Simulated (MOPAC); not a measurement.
# MNDO run of CH6AlClOSi (SMILES [CH3][Al]([Cl])[O][SiH3])

Aim: the adiabatic ionisation energy of CH6AlClOSi at MNDO, from 2 runs. 

The results are computed with MOPAC 23.2.5.

### Step 1. The molecule

CH6AlClOSi has 11 atoms, charge 0, and is taken as a singlet. As SMILES, `[CH3][Al]([Cl])[O][SiH3]`. The start is not the relaxed shape. The run starts from this shape.

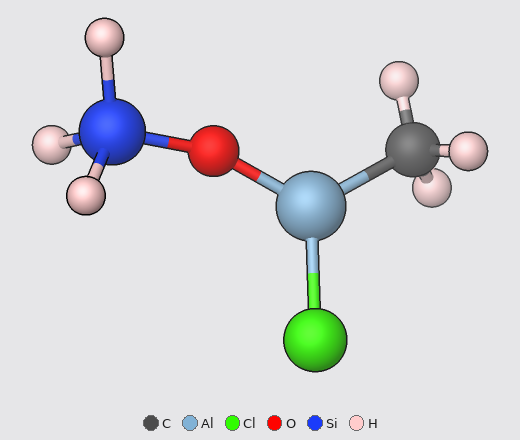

Viewed from a chosen angle; carbon dark grey, aluminium light blue, chlorine green, oxygen red, silicon blue, hydrogen pink.

### Step 2. A geometry optimisation at MNDO

File run.mop:

```
DISP PRECISE GNORM=0.02 CYCLES=300 MULLIK MNDO AUX(PRECISION=9) THREADS=1
optimise of CH6AlClOSi
[CH3][Al]([Cl])[O][SiH3]
C     -1.638069 +1     1.477718 +1    -0.910417 +1
Al    -0.182530 +1     0.212811 +1    -0.925712 +1
Cl     0.698921 +1    -0.417678 +1    -2.728940 +1
O      0.449990 +1    -0.449269 +1     0.505967 +1
Si     1.414139 +1    -1.307487 +1     1.488155 +1
H     -2.011814 +1     1.669578 +1     0.103276 +1
H     -1.327271 +1     2.395937 +1    -1.369204 +1
H     -2.472830 +1     1.063701 +1    -1.510888 +1
H      1.655271 +1    -0.544308 +1     2.754794 +1
H      2.708199 +1    -1.622905 +1     0.805587 +1
H      0.731915 +1    -2.588201 +1     1.814517 +1
```

The run is started by

```console
$ mopac run.mop
```

run.out:

```text
MOPAC v23.2.5
MNDO CALCULATION RESULTS

 *  MNDO       - The MNDO Hamiltonian to be used
 *  PRECISE    - TIGHTER CRITERIA TO BE USED
 *  THREADS=1  - MULTI-THREADING NOT USED
 *  CYCLES=    - DO A MAXIMUM OF 300 STEPS
 *  GNORM      - EXIT WHEN GRADIENT NORM DROPS BELOW 0.020
 *  AUX        - OUTPUT AUXILIARY INFORMATION
 *  DISP       - PRINT DISPERSION AND HYDROGEN BOND ENERGIES
 *  MULLIK     - THE MULLIKEN ANALYSIS TO BE PERFORMED
DISP PRECISE GNORM=0.02 CYCLES=300 MULLIK MNDO AUX(PRECISION=9) THREADS=1
 optimise of CH6AlClOSi
 [CH3][Al]([Cl])[O][SiH3]
   ATOM   CHEMICAL          X               Y               Z
  NUMBER   SYMBOL      (ANGSTROMS)     (ANGSTROMS)     (ANGSTROMS)

[... 62 lines left out ...]
          TOTAL ENERGY            =     -23769.17218 KCAL/MOL = ELECTRONIC ENERGY + CORE-CORE REPULSION
[... 3 lines left out ...]
                              SUM =       -173.58145 KCAL/MOL = FINAL HEAT OF FORMATION
[... 2 lines left out ...]
          ELECTRONIC ENERGY       =      -2851.35741 EV
[... 49 lines left out ...]
              NET ATOMIC CHARGES AND DIPOLE CONTRIBUTIONS
[... 5 lines left out ...]
[... 7 lines of this table left out ...]
   11          H          -0.391276        1.3913     1.39128
 DIPOLE           X         Y         Z       TOTAL
 POINT-CHG.    -0.692     0.636     2.789     2.943
 HYBRID         0.004     0.003    -0.015     0.016
 SUM           -0.688     0.639     2.773     2.928

          ATOMIC ORBITAL ELECTRON POPULATIONS

     Atom    s        px        py        pz
    1  C   1.25140   1.00872   1.00199   0.92447
    2 Al   0.81531   0.40528   0.38707   0.44816
    3 Cl   1.98180   1.91548   1.92014   1.61824
    4  O   1.73625   1.74164   1.74731   1.58880
    5 Si   0.98418   0.45230   0.45344   0.43730
    6  H   1.00503
    7  H   0.99879
    8  H   0.99811
    9  H   1.39629
   10  H   1.39122
   11  H   1.39128

           MULLIKEN POPULATION ANALYSIS

        MULLIKEN POPULATIONS AND CHARGES

      NO.  ATOM   POPULATION      CHARGE
        1    C     4.360362     -0.360362
        2   Al     1.773177      1.226823
        3   Cl     7.513148     -0.513148
[... 7 lines of this table left out ...]
       11    H     1.469521     -0.469521

 *                    *
 * JOB ENDED NORMALLY *
 *                    *

 TOTAL JOB TIME:             0.31 SECONDS

 == MOPAC DONE ==
```

It took 0.34 s on 1 thread of Intel Xeon Platinum 8375C at 2.90GHz (Ice Lake), shared host.

Steps, from the record of the run:

```
step  energy from the first frame kept (eV)  largest force (eV/Å)
   0                                 0.0000                2.4977
   6                                -0.5721                0.3450
  12                                -0.5874                0.2130
  18                                -0.5948                0.0771
  24                                -0.6025                0.0536
  30                                -0.6035                0.0066
  36                                -0.6036                0.0057
  42                                -0.6037                0.0022
  48                                -0.6037                0.0017
  54                                -0.6037                0.0042
  60                                -0.6038                0.0098
  66                                -0.6040                0.0496
  72                                -0.6042                0.0478
  78                                -0.6043                0.0048
  84                                -0.6043                0.0160
  90                                -0.6047                0.0154
  96                                -0.6049                0.0135
 102                                -0.6050                0.0014
 108                                -0.6049                0.0315
 114                                -0.6050                0.0054
 120                                -0.6051                0.0130
 126                                -0.6052                0.0065
 132                                -0.6052                0.0016
 138                                -0.6052                0.0015
 141                                -0.6052                0.0002
```

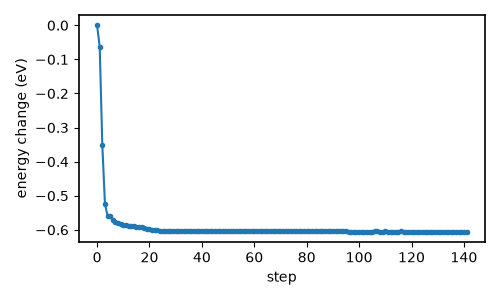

Energy along the run.

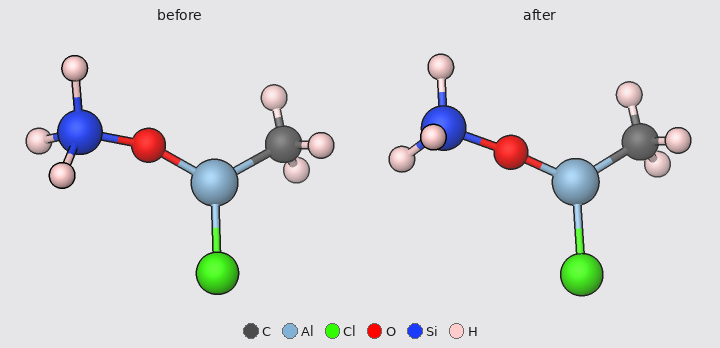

Before and after, at one scale.

After the run. Bond lengths: C1–Al2 1.822 Å, Al2–Cl3 2.108 Å, Al2–O4 1.611 Å, O4–Si5 1.629 Å, C1–H6 1.108 Å, C1–H7 1.109 Å, C1–H8 1.108 Å, Si5–H9 1.385 Å, Si5–H10 1.383 Å, Si5–H11 1.383 Å. Some angles: C1–Al2–Cl3 120.4°, C1–Al2–O4 125.3°, Cl3–Al2–O4 114.3°, Al2–O4–Si5 175.1°, Al2–C1–H6 112.2°, Al2–C1–H7 111.1°, Al2–C1–H8 111.5°, O4–Si5–H9 108.4°, O4–Si5–H10 108.8°, O4–Si5–H11 108.8°.

### Step 3. The doublet cation: a geometry optimisation at MNDO

File run.mop:

```
GNORM=0.05 CYCLES=300 DISP CHARGE=1 MNDO AUX(PRECISION=6) THREADS=1


C     -1.481673 1     1.450362 1    -0.832064 1
Al    -0.163765 1     0.196017 1    -0.923985 1
Cl     0.547601 1    -0.468924 1    -2.793891 1
O      0.556071 1    -0.492797 1     0.342033 1
Si     1.360876 1    -1.262281 1     1.530886 1
H     -1.811090 1     1.634726 1     0.209614 1
H     -1.139250 1     2.420043 1    -1.246207 1
H     -2.375447 1     1.143283 1    -1.410891 1
H      0.887807 1    -0.802136 1     2.748094 1
H      2.709720 1    -0.980638 1     1.412235 1
H      1.130719 1    -2.621422 1     1.418622 1
```

The run is started by

```console
$ mopac run.mop
```

run.out:

```text
MOPAC v23.2.5
MNDO CALCULATION RESULTS

 *  MNDO       - The MNDO Hamiltonian to be used
 *
 *
 *
 *                 CHARGE ON SYSTEM = +1
 *
 *
 *
 *  THREADS=1  - MULTI-THREADING NOT USED
 *  CYCLES=    - DO A MAXIMUM OF 300 STEPS
 *  GNORM      - EXIT WHEN GRADIENT NORM DROPS BELOW 0.050
 *  AUX        - OUTPUT AUXILIARY INFORMATION
 *  DISP       - PRINT DISPERSION AND HYDROGEN BOND ENERGIES
GNORM=0.05 CYCLES=300 DISP CHARGE=1 MNDO AUX(PRECISION=6) THREADS=1

   ATOM   CHEMICAL          X               Y               Z
  NUMBER   SYMBOL      (ANGSTROMS)     (ANGSTROMS)     (ANGSTROMS)

[... 85 lines left out ...]
          TOTAL ENERGY            =     -23533.22010 KCAL/MOL = ELECTRONIC ENERGY + CORE-CORE REPULSION
[... 3 lines left out ...]
                              SUM =         62.37063 KCAL/MOL = FINAL HEAT OF FORMATION
[... 2 lines left out ...]
          ELECTRONIC ENERGY       =      -2827.08630 EV
[... 57 lines left out ...]
              NET ATOMIC CHARGES AND DIPOLE CONTRIBUTIONS
[... 7 lines left out ...]
 DIPOLE           X         Y         Z       TOTAL
 POINT-CHG.    -0.008    -0.014     6.254     6.254
 HYBRID         0.206    -0.192     0.096     0.298
 SUM            0.198    -0.207     6.351     6.357

          ATOMIC ORBITAL ELECTRON POPULATIONS

     Atom    s        px        py        pz
    1  C   1.24927   0.98734   0.98564   0.96500
    2 Al   0.87079   0.37309   0.35049   0.43300
    3 Cl   1.98196   1.86277   1.87136   1.55326
    4  O   1.81327   1.57916   1.61741   1.36024
    5 Si   1.03845   0.48916   0.49304   0.37581
    6  H   0.97353
    7  H   0.95159
    8  H   0.94941
    9  H   1.27489
   10  H   1.29893
   11  H   1.30113

                    (SZ)    =    0.500000
                    (S**2)  =    0.757072

          ATOMIC ORBITAL SPIN POPULATIONS

    Atom   Total    s     px     py     pz
         Atomic
    1  C  0.0728  0.006  0.032  0.030  0.005
    2 Al -0.0679 -0.018 -0.015 -0.013 -0.022
    3 Cl  0.0414 -0.000  0.006  0.006  0.030
[... 7 lines of this table left out ...]
   11  H  0.0166  0.017

 *                    *
 * JOB ENDED NORMALLY *
 *                    *

 TOTAL JOB TIME:             0.13 SECONDS

 == MOPAC DONE ==
```

It took 0.16 s on 1 thread of Intel Xeon Platinum 8375C at 2.90GHz (Ice Lake), shared host.

The path in brief:

```csv
step,energy from the first frame kept (eV),largest force (eV/Å)
0,0.0000,2.2104
2,-0.1664,1.7623
4,-0.2512,0.3303
6,-0.2613,0.2301
8,-0.2744,0.1769
10,-0.2832,0.1254
12,-0.2864,0.1315
14,-0.2889,0.0410
16,-0.2898,0.0366
18,-0.2907,0.0363
20,-0.2917,0.0456
22,-0.2923,0.0414
24,-0.2933,0.0351
26,-0.2938,0.0243
28,-0.2944,0.0157
30,-0.2950,0.0191
32,-0.2952,0.0103
34,-0.2952,0.0034
36,-0.2952,0.0022
38,-0.2952,0.0023
40,-0.2952,0.0026
42,-0.2952,0.0021
44,-0.2952,0.0007
```

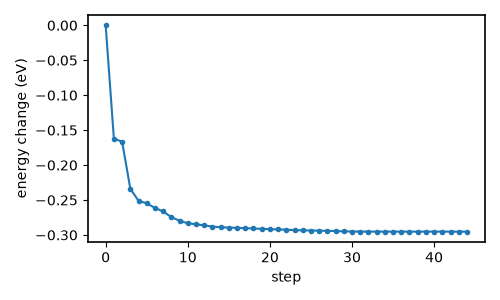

Energy along the run.

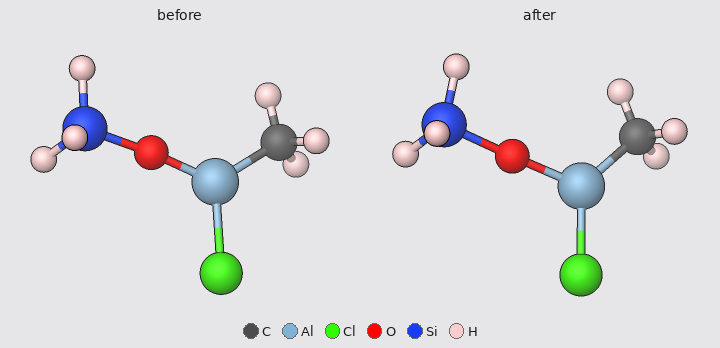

Before and after, at one scale.

After the run. Bond lengths: C1–Al2 1.817 Å, Al2–Cl3 2.053 Å, Al2–O4 1.727 Å, O4–Si5 1.722 Å, C1–H6 1.106 Å, C1–H7 1.109 Å, C1–H8 1.109 Å, Si5–H9 1.376 Å, Si5–H10 1.366 Å, Si5–H11 1.366 Å. Some angles: C1–Al2–Cl3 133.4°, C1–Al2–O4 117.6°, Cl3–Al2–O4 109.0°, Al2–O4–Si5 178.6°, Al2–C1–H6 113.4°, Al2–C1–H7 109.6°, Al2–C1–H8 109.8°, O4–Si5–H9 99.2°, O4–Si5–H10 104.0°, O4–Si5–H11 104.2°.

### Step 4. Results

At MNDO:

| quantity | value |
| --- | --- |
| run 1, MNDO: total energy at the end | -37.87859 Eh |
| run 1, MNDO: dipole moment | 2.93 D |
| run 1, MNDO: HOMO energy | -10.92 eV |
| run 1, MNDO: LUMO energy | 0.39 eV |
| run 1, MNDO: HOMO–LUMO gap | 11.32 eV |
| run 1, MNDO: heat of formation | -173.6 kcal/mol |
| doublet cation: total energy at the end | -37.50257 Eh |
| doublet cation: HOMO energy (highest over α and β) | -16.03 eV |
| doublet cation: LUMO energy (lowest over α and β) | -8.64 eV |
| doublet cation: heat of formation | 62.4 kcal/mol |
| doublet cation: ⟨S²⟩ | 0.757 |
| adiabatic ionisation energy (to the doublet cation, no zero-point term) | 10.232 eV |

What this shows: The adiabatic ionisation energy (to the doublet cation, no zero-point term) is 10.23 eV (987 kJ/mol). The optimisation (run 1, MNDO) took 141 steps and changed the energy by -0.605 eV. The optimisation (doublet cation) took 44 steps and changed the energy by -0.295 eV.
